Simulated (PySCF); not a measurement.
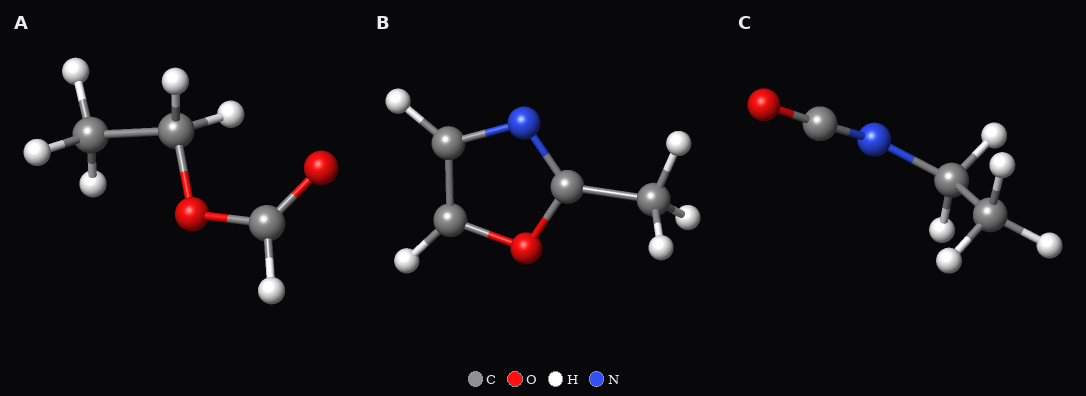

The picture comes from a calculation with PySCF.

```xyz
11
charge 0, multiplicity 1
C    -1.7880    0.2095    0.3862
C    -0.3525   -0.0419    0.1292
N     0.3897   -1.0074    0.5689
C     1.6388   -0.7659    0.0375
C     1.5844    0.3621   -0.7161
O     0.3131    0.8299   -0.6584
H    -2.1854   -0.6107    0.9948
H    -1.9328    1.1589    0.9246
H    -2.3539    0.2706   -0.5556
H     2.4888   -1.4176    0.2305
H     2.2960    0.9271   -1.3106
```

**Which panel shows the molecule in this file?**

B. The file holds C4H5NO, `Cc1ncco1`.

Cost: 3 timed runs behind this (inputs of 10 to 11 atoms) needed 20 to 31 s of wall time each, on one thread of Arm Neoverse V2. The hosts were shared with other jobs, which can slow a run.
